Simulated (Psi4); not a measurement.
## CuCl2: field calculation

- system: CuCl2, multiplicity 2, SMILES [Cl][Cu][Cl]
- method: mPW1B95/def2-QZVPP, UKS, dispersion D4, in an applied electric field (Psi4 1.11)

The geometry comes from this level: GFN2-xTB.

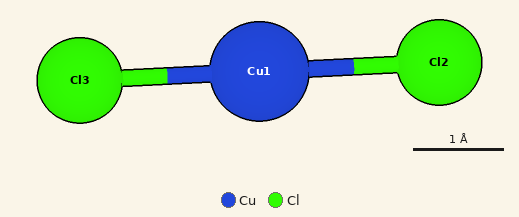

Figure 1. The input geometry (ball-and-stick view, seen at a tilt; atoms are numbered from 1 in the order of the input). Sticks mark near contacts.

The input (run.py)
```python
import psi4

psi4.set_memory('1600 MB')
psi4.set_num_threads(1)
psi4.core.set_output_file('output.dat', False)

with open('cl2cu.xyz') as f:
    atoms = ''.join(f.readlines()[2:])
mol = psi4.geometry('0 2\n' + atoms + 'symmetry c1\nno_reorient\nno_com')

psi4.set_options(dict(reference='uks', scf_type='df', perturb_h=True, perturb_with='dipole', perturb_dipole=[0.0, 0.005, 0.0], screening='csam'))

e_tot = psi4.energy('mpw1b95-d4/def2-QZVPP', molecule=mol)
print('E =', round(e_tot, 9))
```

File cl2cu.xyz
```
3
Cl2Cu
Cu    -0.000180    -0.000100    -0.000330
Cl    -0.015280    -0.019280     2.034520
Cl     0.015460     0.019390    -2.034190
```

Machine: 1 thread of Intel Xeon @ 2.50GHz (Skylake/Cascade Lake), 64 GiB of memory available, shared host.

Command:
```bash
python run.py
```

The program's output
```
=> Loading Basis Set <=

    Name: DEF2-QZVPP
    Role: ORBITAL
    Keyword: BASIS

   => MPW1B95-D4(BJ,EEQ)ATM: Empirical Dispersion <=

        a1 =       0.415851
        a2 =       4.991549
       alp =      16.000000
        s6 =       1.000000
        s8 =       0.500930
        s9 =       1.000000
        ga =       3.000000
        gc =       2.000000
        wf =       6.000000

         ---------------------------------------------------------
                                   SCF
                              UKS Reference
                        1 Threads,   1525 MiB Core
         ---------------------------------------------------------

  ==> Geometry <==

    Molecular point group: c1
    Full point group: C1

    Geometry (in Angstrom), charge = 0, multiplicity = 2:

       Center              X                  Y                   Z               Mass
    ------------   -----------------  -----------------  -----------------  -----------------
         CU          -0.000180000000    -0.000100000000    -0.000330000000    62.929597720000
         CL          -0.015280000000    -0.019280000000     2.034520000000    34.968852682000
         CL           0.015460000000     0.019390000000    -2.034190000000    34.968852682000

  Running in c1 symmetry.

  Rotational constants: A = 4720937.22493  B =      0.05823  C =      0.05823 [cm^-1]
  Rotational constants: A = 141530137472.67770  B =   1745.77516  C =   1745.77514 [MHz]
  Nuclear repulsion =  294.044428023133946

  Charge       = 0
  Multiplicity = 2
  Electrons    = 63
  Nalpha       = 32
  Nbeta        = 31

  ==> Algorithm <==

  SCF Algorithm Type is DF.
  DIIS enabled.
  MOM disabled.
  Fractional occupation disabled.
  Guess Type is SAD.
  Energy threshold   = 1.00e-06
  Density threshold  = 1.00e-06
  Integral threshold = 1.00e-12

  ==> Primary Basis <==

  Basis Set: DEF2-QZVPP
    Blend: DEF2-QZVPP
    Number of shells: 72
    Number of basis functions: 240
    Number of Cartesian functions: 301
    Spherical Harmonics?: true
    Max angular momentum: 4

  ==> DFT Potential <==

   => LibXC <=

    Version 7.1.2

   => Composite Functional: MPW1B95-D4BJEEQATM <=

    mPW1B95-d4bjeeqatm Hyb-GGA Exchange-Correlation Functional

    Deriv               =              1
    GGA                 =           TRUE
    Meta                =           TRUE

    Exchange Hybrid     =           TRUE
    MP2 Hybrid          =          FALSE

   => Exchange Functionals <=

    0.6900   mPW91 of Adamo & Barone

   => Exact (HF) Exchange <=

    0.3100               HF

   => Correlation Functionals <=

    1.0000   Becke correlation 95

   => LibXC Density Thresholds  <==

    XC_HYB_MGGA_XC_MPW1B95:  1.00E-14

   => Molecular Quadrature <=

    Radial Scheme          =       TREUTLER
    Pruning Scheme         =           NONE
    Nuclear Scheme         =       TREUTLER

    Blocking Scheme        =         OCTREE
    BS radius alpha        =              1
    Pruning alpha          =              1
    Radial Points          =             75
    Spherical Points       =            302
    Total Points           =          65694
    Total Blocks           =            601
    Max Points             =            256
    Max Functions          =            221
    Weights Tolerance      =       1.00E-15

   => Loading Basis Set <=

    Name: (DEF2-QZVPP AUX)
    Role: JKFIT
    Keyword: DF_BASIS_SCF

  ==> Integral Setup <==

  DFHelper Memory: AOs need 0.224 GiB; user supplied 0.387 GiB.
  SCF_SUBTYPE=INCORE selected. In-core MEM_DF algorithm will be used.
  Using in-core AOs.

  ==> MemDFJK: Density-Fitted J/K Matrices <==

    J tasked:                   Yes
    K tasked:                   Yes
    wK tasked:                   No
    Memory [MiB]:               396
    Algorithm:                 Core
    Schwarz Cutoff:           1E-12
    Mask sparsity (%):       8.3160
    Fitting Condition:        1E-10

   => Auxiliary Basis Set <=

  Basis Set: (DEF2-QZVPP AUX)
    Blend: DEF2-UNIVERSAL-JKFIT
    Number of shells: 134
    Number of basis functions: 520
    Number of Cartesian functions: 687
    Spherical Harmonics?: true
    Max angular momentum: 6

  Cached 100.0% of DFT collocation blocks in 0.730 [GiB].

  Perturbing V by 0.005000 mu(y).
  Minimum eigenvalue in the overlap matrix is 2.0625272205E-04.
  Reciprocal condition number of the overlap matrix is 3.6460617921E-05.
    Using symmetric orthogonalization.

  ==> Pre-Iterations <==

  SCF Guess: Superposition of Atomic Densities via on-the-fly atomic UHF (no occupation information).

   -------------------------
    Irrep   Nso     Nmo
   -------------------------
     A        240     240
   -------------------------
    Total     240     240
   -------------------------

  ==> Iterations <==

                           Total Energy        Delta E     RMS |[F,P]|

   @DF-UKS iter SAD: -2559.21681171654427   -2.55922e+03   0.00000e+00
   @DF-UKS iter   1: -2557.66966691788093    1.54714e+00   1.83781e-02 DIIS/ADIIS
   @DF-UKS iter   2: -2514.79549761077260    4.28742e+01   3.82833e-02 DIIS/ADIIS
   @DF-UKS iter   3: -2560.87374142569479   -4.60782e+01   4.46921e-03 DIIS/ADIIS
   @DF-UKS iter   4: -2560.65766841767208    2.16073e-01   7.03160e-03 DIIS/ADIIS
   @DF-UKS iter   5: -2561.38163049396417   -7.23962e-01   2.19918e-03 DIIS/ADIIS
   @DF-UKS iter   6: -2561.45635235751342   -7.47219e-02   2.35822e-04 DIIS/ADIIS
   @DF-UKS iter   7: -2561.45752950357610   -1.17715e-03   9.66893e-05 DIIS
   @DF-UKS iter   8: -2561.45766467008843   -1.35167e-04   2.74493e-05 DIIS
   @DF-UKS iter   9: -2561.45767617541924   -1.15053e-05   4.57548e-06 DIIS
   @DF-UKS iter  10: -2561.45767672334887   -5.47930e-07   3.21119e-06 DIIS
   @DF-UKS iter  11: -2561.45767703213096   -3.08782e-07   2.89990e-06 DIIS
   @DF-UKS iter  12: -2561.45767710364271   -7.15117e-08   2.38537e-06 DIIS
   @DF-UKS iter  13: -2561.45767718202023   -7.83775e-08   7.49441e-07 DIIS
  Energy and wave function converged.

  ==> Post-Iterations <==

   Electrons on quadrature grid:
      Nalpha   =   32.0000002995 ; deviation = 2.995e-07
      Nbeta    =   30.9999998007 ; deviation = -1.993e-07
      Ntotal   =   63.0000001002 ; deviation = 1.002e-07

   @Spin Contamination Metric:   6.392041559E-03
   @S^2 Expected:                7.500000000E-01
   @S^2 Observed:                7.563920416E-01
   @S   Expected:                5.000000000E-01
   @S   Observed:                5.000000000E-01

    Orbital Energies [Eh]
    ---------------------

    Alpha Occupied:

       1A   -324.005068     2A   -101.999600     3A   -101.999523
       4A    -39.260238     5A    -34.419962     6A    -34.418040
       7A    -34.394073     8A     -9.614563     9A     -9.614468
      10A     -7.336175    11A     -7.336097    12A     -7.333698
      13A     -7.333600    14A     -7.330709    15A     -7.330609
      16A     -4.574019    17A     -3.060542    18A     -3.059087
      19A     -3.010975    20A     -0.866877    21A     -0.855015
      22A     -0.532886    23A     -0.518654    24A     -0.489902
      25A     -0.472139    26A     -0.470523    27A     -0.393326
      28A     -0.385440    29A     -0.379908    30A     -0.367845
      31A     -0.358142    32A     -0.341424

    Alpha Virtual:

      33A     -0.030638    34A      0.005683    35A      0.007839
      36A      0.035298    37A      0.056677    38A      0.080324
      39A      0.085559    40A      0.120216    41A      0.120246
      42A      0.145731    43A      0.186569    44A      0.190571
      45A      0.201374    46A      0.226790    47A      0.231240
      48A      0.233879    49A      0.255272    50A      0.268162
      51A      0.270830    52A      0.313438    53A      0.319923
      54A      0.320000    55A      0.359327    56A      0.370941
      57A      0.370974    58A      0.384267    59A      0.388409
      60A      0.444881    61A      0.451429    62A      0.490564
      63A      0.491077    64A      0.492110    65A      0.499450
      66A      0.623260    67A      0.632967    68A      0.665310
      69A      0.696991    70A      0.703205    71A      0.754370
      72A      0.754371    73A      0.782254    74A      0.827270
      75A      0.827315    76A      0.840586    77A      1.007611
      78A      1.080613    79A      1.087145    80A      1.138324
      81A      1.145392    82A      1.149373    83A      1.158343
      84A      1.162116    85A      1.162232    86A      1.191691
      87A      1.193058    88A      1.198215    89A      1.278684
      90A      1.286213    91A      1.319058    92A      1.320467
      93A      1.320469    94A      1.335424    95A      1.343239
      96A      1.349679    97A      1.349749    98A      1.381788
      99A      1.381915   100A      1.407046   101A      1.470386
     102A      1.480909   103A      1.491720   104A      1.491894
     105A      1.559717   106A      1.632167   107A      1.632273
     108A      1.685529   109A      1.707739   110A      1.724773
     111A      1.928066   112A      1.946079   113A      1.956739
     114A      2.165504   115A      2.272258   116A      2.294457
     117A      2.302742   118A      2.477648   119A      2.480084
     120A      2.480091   121A      2.508715   122A      2.508892
     123A      2.543359   124A      2.555487   125A      2.689390
     126A      3.024867   127A      3.118923   128A      3.217511
     129A      3.217648   130A      3.238982   131A      3.239103
     132A      3.333328   133A      3.341167   134A      3.408839
     135A      3.416160   136A      3.532146   137A      3.560752
     138A      3.561294   139A      3.563836   140A      3.563844
     141A      3.575053   142A      3.575090   143A      3.575598
     144A      3.575630   145A      3.578164   146A      3.578166
     147A      3.625307   148A      3.625373   149A      3.666880
     150A      3.676248   151A      3.791333   152A      3.801680
     153A      3.811408   154A      3.844559   155A      3.883062
     156A      3.883074   157A      3.897479   158A      3.897487
     159A      3.914552   160A      3.921979   161A      3.925258
     162A      3.925657   163A      3.925672   164A      3.932469
     165A      3.970952   166A      4.071774   167A      4.071856
     168A      4.102710   169A      4.276919   170A      4.286227
     171A      4.436825   172A      4.486098   173A      4.486279
     174A      4.630910   175A      4.638130   176A      4.647140
     177A      4.659806   178A      4.913648   179A      4.916514
     180A      5.081594   181A      7.020839   182A      7.020845
     183A      7.036713   184A      7.037243   185A      7.250195
     186A      7.284923   187A      7.310753   188A      7.310784
     189A      7.322506   190A      7.322692   191A      7.334342
     192A      7.334777   193A      7.501142   194A      7.505246
     195A      7.525570   196A      7.735540   197A      8.722503
     198A      8.947783   199A     10.645885   200A     10.646049
     201A     10.658702   202A     10.658875   203A     10.723433
     204A     10.729270   205A     10.800660   206A     10.806459
     207A     10.995171   208A     11.146784   209A     11.509372
     210A     20.809316   211A     20.811035   212A     20.812057
     213A     20.812110   214A     20.908305   215A     20.954315
     216A     21.147827   217A     24.951763   218A     24.953598
     219A     24.954139   220A     24.958551   221A     24.977049
     222A     24.977067   223A     24.990666   224A     25.034454
     225A     25.134300   226A     28.857995   227A     29.153337
     228A     40.490098   229A     41.871399   230A     41.871586
     231A     41.876024   232A     41.876218   233A     41.918404
     234A     41.940819   235A     98.440660   236A     98.711947
     237A    137.602671   238A    525.983939   239A    526.436602
     240A    901.218527

    Beta Occupied:

       1A   -324.004846     2A   -101.997676     3A   -101.997591
       4A    -39.242350     5A    -34.399484     6A    -34.397341
       7A    -34.389089     8A     -9.612930     9A     -9.612829
      10A     -7.332597    11A     -7.332494    12A     -7.330093
      13A     -7.329990    14A     -7.329586    15A     -7.329481
      16A     -4.536114    17A     -3.004398    18A     -3.003221
      19A     -2.998397    20A     -0.855202    21A     -0.842445
      22A     -0.506780    23A     -0.473479    24A     -0.452995
      25A     -0.451569    26A     -0.393205    27A     -0.389239
      28A     -0.377433    29A     -0.364028    30A     -0.347259
      31A     -0.334582

    Beta Virtual:

      32A     -0.212726    33A     -0.028915    34A      0.007683
      35A      0.008726    36A      0.035845    37A      0.058024
      38A      0.079677    39A      0.086191    40A      0.121095
      41A      0.121178    42A      0.146715    43A      0.190387
      44A      0.191309    45A      0.203120    46A      0.229002
      47A      0.234767    48A      0.239539    49A      0.257825
      50A      0.268644    51A      0.273647    52A      0.314577
      53A      0.326929    54A      0.326940    55A      0.363644
      56A      0.377504    57A      0.377537    58A      0.387440
      59A      0.388848    60A      0.452620    61A      0.456059
      62A      0.492232    63A      0.492286    64A      0.496932
      65A      0.499871    66A      0.624891    67A      0.636383
      68A      0.667562    69A      0.702355    70A      0.703744
      71A      0.752642    72A      0.752643    73A      0.784161
      74A      0.827384    75A      0.827443    76A      0.842230
      77A      1.010640    78A      1.085573    79A      1.087539
      80A      1.144504    81A      1.146786    82A      1.160383
      83A      1.160417    84A      1.168991    85A      1.169002
      86A      1.199034    87A      1.200086    88A      1.200354
      89A      1.287267    90A      1.287683    91A      1.323011
      92A      1.326382    93A      1.326385    94A      1.342124
      95A      1.344515    96A      1.355532    97A      1.355536
      98A      1.385054    99A      1.385084   100A      1.409819
     101A      1.482818   102A      1.484596   103A      1.494100
     104A      1.494138   105A      1.561512   106A      1.635541
     107A      1.635596   108A      1.688700   109A      1.717771
     110A      1.726723   111A      1.931292   112A      1.956310
     113A      1.957873   114A      2.169040   115A      2.279155
     116A      2.297753   117A      2.302883   118A      2.481013
     119A      2.481026   120A      2.485434   121A      2.517389
     122A      2.517429   123A      2.553307   124A      2.556225
     125A      2.693365   126A      3.031734   127A      3.122898
     128A      3.223555   129A      3.223661   130A      3.244895
     131A      3.245003   132A      3.338813   133A      3.342423
     134A      3.414463   135A      3.417467   136A      3.535516
     137A      3.564867   138A      3.564955   139A      3.569044
     140A      3.569051   141A      3.582902   142A      3.582936
     143A      3.583085   144A      3.583120   145A      3.583234
     146A      3.583241   147A      3.629010   148A      3.629062
     149A      3.674042   150A      3.677596   151A      3.795272
     152A      3.809705   153A      3.812879   154A      3.846703
     155A      3.892915   156A      3.892931   157A      3.907325
     158A      3.907342   159A      3.926633   160A      3.928111
     161A      3.932271   162A      3.932309   163A      3.933468
     164A      3.935169   165A      3.975295   166A      4.078242
     167A      4.078261   168A      4.106351   169A      4.284968
     170A      4.288069   171A      4.439591   172A      4.495804
     173A      4.495876   174A      4.645495   175A      4.648745
     176A      4.668410   177A      4.677392   178A      4.916831
     179A      4.920686   180A      5.088840   181A      7.030930
     182A      7.030940   183A      7.072156   184A      7.072388
     185A      7.292628   186A      7.293046   187A      7.326565
     188A      7.326754   189A      7.328834   190A      7.328838
     191A      7.352728   192A      7.353128   193A      7.521713
     194A      7.522651   195A      7.529777   196A      7.745684
     197A      8.728154   198A      8.953113   199A     10.650947
     200A     10.651100   201A     10.663772   202A     10.663927
     203A     10.728232   204A     10.730620   205A     10.805515
     206A     10.807838   207A     10.997707   208A     11.149241
     209A     11.527051   210A     20.827258   211A     20.827281
     212A     20.857395   213A     20.857457   214A     20.965296
     215A     20.967664   216A     21.172314   217A     24.982393
     218A     24.982648   219A     24.988331   220A     24.988650
     221A     24.996938   222A     24.997505   223A     25.031225
     224A     25.043925   225A     25.152939   226A     28.862880
     227A     29.158293   228A     40.511238   229A     41.877419
     230A     41.877617   231A     41.877777   232A     41.877977
     233A     41.919773   234A     41.942287   235A     98.443552
     236A     98.714876   237A    137.615457   238A    525.985169
     239A    526.437843   240A    901.221445

    Final Occupation by Irrep:
              A
    DOCC [    31 ]
    SOCC [     1 ]
    NA   [    32 ]
    NB   [    31 ]

  @DF-UKS Final Energy: -2561.45767718202023

   => Energetics <=

    Nuclear Repulsion Energy =            294.0444280231339462
    One-Electron Energy =               -4142.4615101101480832
    Two-Electron Energy =                1373.6293497287476839
    DFT Exchange-Correlation Energy =     -86.6684186271172905
    Empirical Dispersion Energy =          -0.0015261966364045
    VV10 Nonlocal Energy =                  0.0000000000000000
    Total Energy =                      -2561.4576771820197791

  UHF NO Occupations:
  HONO-2 :   30  A 1.9990263
  HONO-1 :   31  A 1.9982561
  HONO-0 :   32  A 1.0000000
  LUNO+0 :   33  A 0.0017439
  LUNO+1 :   34  A 0.0009737
  LUNO+2 :   35  A 0.0001458
  LUNO+3 :   36  A 0.0000652

Computation Completed

Properties will be evaluated at   0.000000,   0.000000,   0.000000 [a0]

Properties computed using the SCF density matrix

 Multipole Moments:

 ------------------------------------------------------------------------------------
     Multipole            Electronic (a.u.)      Nuclear  (a.u.)        Total (a.u.)
 ------------------------------------------------------------------------------------

 L = 1.  Multiply by 2.5417464519 to convert [e a0] to [Debye]
 Dipole X            :          0.0038096           -0.0040818           -0.0002722
 Dipole Y            :         -0.1819605           -0.0019464           -0.1839069
 Dipole Z            :          0.0098108           -0.0074833            0.0023275
 Magnitude           :                                                    0.1839219

 ------------------------------------------------------------------------------------

	total time  =         34 seconds =       0.57 minutes
```

Standard output
```
E = -2561.457677182
```

Key numbers

| quantity | value |
| --- | --- |
| outcome | converged |
| total energy | −2561.457677 hartree |
| dispersion energy | −0.001526 hartree |
| basis functions | 240 |
| ⟨S²⟩ | 0.756 |
| dipole moment | 0.47 D |
| wall time | 36 s |
| peak memory | 1.2 GiB |

Remarks

Settings chosen away from the usual ones: screening set to csam.
